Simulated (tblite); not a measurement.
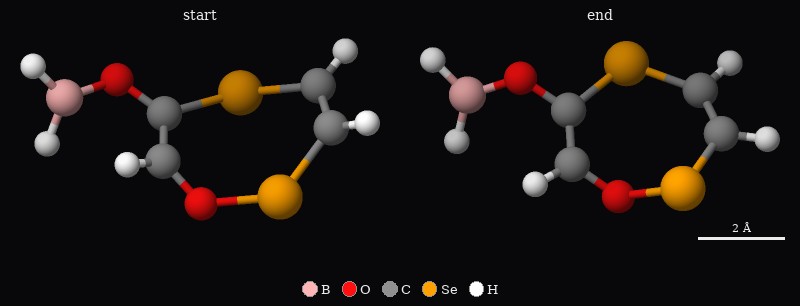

The structure of C4H5BO2Se2 before (left) and after (right) a relaxation, at one scale.

Style: ball-and-stick. Shown at a tilt.

Level of theory: GFN2-xTB geometry optimisation, gas phase (tblite 0.8.0). 

Q: What changed between the two?

A: The atom that moves furthest after the best rigid fit is a Se atom (0.95 Å). By element the largest moves are Se 0.95 Å, H 0.83 Å, O 0.68 Å, C 0.45 Å, B 0.28 Å. Some distances before and after: Se–Se 3.208 → 3.859 Å, C–Se 2.061 → 1.890 Å, B–O 1.475 → 1.332 Å, C–Se 2.022 → 1.879 Å. Bond angles that change, for instance: O–Se–C 131.1° → 98.2°, C–C–Se 115.9° → 135.0°, Se–C–H 120.7° → 106.8°. Among other motions, torsion angles change about O–Se by about 80°, C–Se by about 75°, C–Se by about 50°. Over 111 geometry steps the energy falls by 2.711 eV. The run took 3 s on 1 thread of Intel(R) Xeon(R) Processor @ 2.50GHz (shared host).
